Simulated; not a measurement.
## Electronic structure of Te₈W₄Cl (slab) in real space

Input

```
crystal:
  lattice:
    - [7.0196753453, 0.0, 0.0]
    - [-3.5098376726, 6.0792171753, 0.0]
    - [0.0, 0.0, 19.1482051904]
  atoms:
    - { symbol: W, position: [0.0, 0.0, 0.3041591908] }
    - { symbol: W, position: [0.0, 0.5, 0.3041591908] }
    - { symbol: W, position: [0.5, 0.0, 0.3041591908] }
    - { symbol: W, position: [0.5, 0.5, 0.3041591908] }
    - { symbol: Te, position: [0.1666666667, 0.3333333333, 0.3994215183] }
    - { symbol: Te, position: [0.1666666667, 0.8333333333, 0.3994215183] }
    - { symbol: Te, position: [0.6666666667, 0.3333333333, 0.3994215183] }
    - { symbol: Te, position: [0.6666666667, 0.8333333333, 0.3994215183] }
    - { symbol: Te, position: [0.1666666667, 0.3333333333, 0.2088968632] }
    - { symbol: Te, position: [0.1666666667, 0.8333333333, 0.2088968632] }
    - { symbol: Te, position: [0.6666666667, 0.3333333333, 0.2088968632] }
    - { symbol: Te, position: [0.6666666667, 0.8333333333, 0.2088968632] }
    - { symbol: Cl, position: [0.25, 0.5, 0.5303648097], spin: 1.0 }
basis:
  ecutwfc: 420
kpoints:
  mp_grid: { grid: [6, 6, 1] }
hamiltonian:
  xc: pbe
  pseudopotentials: { kind: paw, paw: { folder: soft_1 } }
  dispersion: d3bj
scf:
  occupations: { method: gaussian, width: 0.05 }
output:
  forces: true
  eigenvalues: true
  populations: true
  write_density: true
  write_potential: true
  elf: true
  volumetric_format: npy
magnetization:
  spin_polarized: true
relax:
  adjacent_minimum: "off"
  f_tol: 0.025
  max_steps: 16
  constraints:
    - { sites: [0, 1, 2, 3, 4, 5, 6, 7, 8, 9, 10, 11] }
    - { sites: [12], fix: xy }
efield:
  axis: 3
  dipole_correction: true
  ramp_width: 0.04
```

Command:

```sh
dft run input.yaml --threads 4 --pin off --max-ram 12288MiB --backend cpu --events-out ev --progress --plain --runs-dir out
```

The fields are those of the run's last geometry, not of the input's.

A point of a scan over the structure, not its minimum; not relaxed (largest force 0.4 eV/Å); PAW files of the earlier set (soft_1); spin-polarised.

All numbers below come from DFT PBE+D3(BJ), scalar-relativistic, plane waves, PAW.

In a PAW calculation such maps are meaningful between the atoms, not at the nuclei.

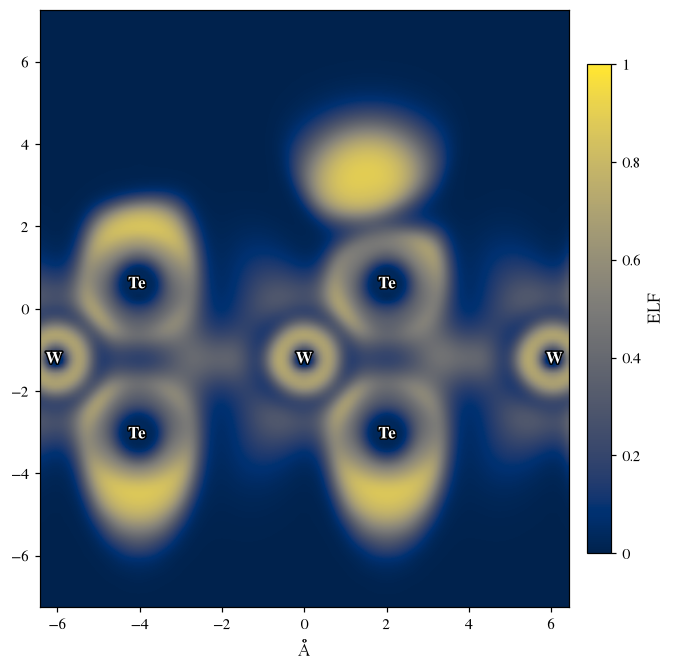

Figure 1. Electron localisation function on the (110) plane of the calculation cell, a cut from vacuum to vacuum.

Interpret the plot.

Answer. The plane passes through W and Te nuclei. Atoms just off the plane (Cl, 0.9 Å away) can leave unmarked features too. Te–W (2.73 Å): the ELF peaks at about 0.65 between the atoms. The ELF also peaks beside Cl, away from the bonds: lone-pair regions. The features right at W lie inside the PAW spheres, where the map follows smoothed inner orbitals and isn't to be read closely.

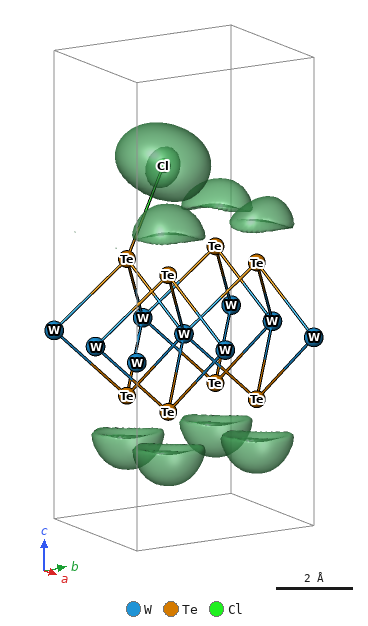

Figure 2. Isosurface of the electron localisation function at 0.75 (green), seen slightly off an axis. Core shells and regions of very low density are left out. Sticks mark near contacts.

Describe the localisation domains.

Answer. At this value the surface marks out seven lobes on Te, pointing away from the bonds (lone pairs) and one region wrapped around Cl (its valence shell), counted in one cell of 13 atoms. Counts are for one cell; the picture repeats the cell along the surface. Along the contacts the grid gives the following. Te–Cl (2.65 Å): the ELF peaks at about 0.80 in the valence shell of Cl, 0.8 Å from its nucleus, and drops to about 0.40 between the two atoms.

Does the calculation give a band gap?

Answer. It is gapless in this calculation (a metal or semimetal).

The PBE+D3(BJ) relaxation behind this (13 atoms in its input) needed 6.8 min (wall time) on 4 threads of Arm Neoverse V2, with a peak memory of 3.1 GiB. The host was shared, and the program was a development build.
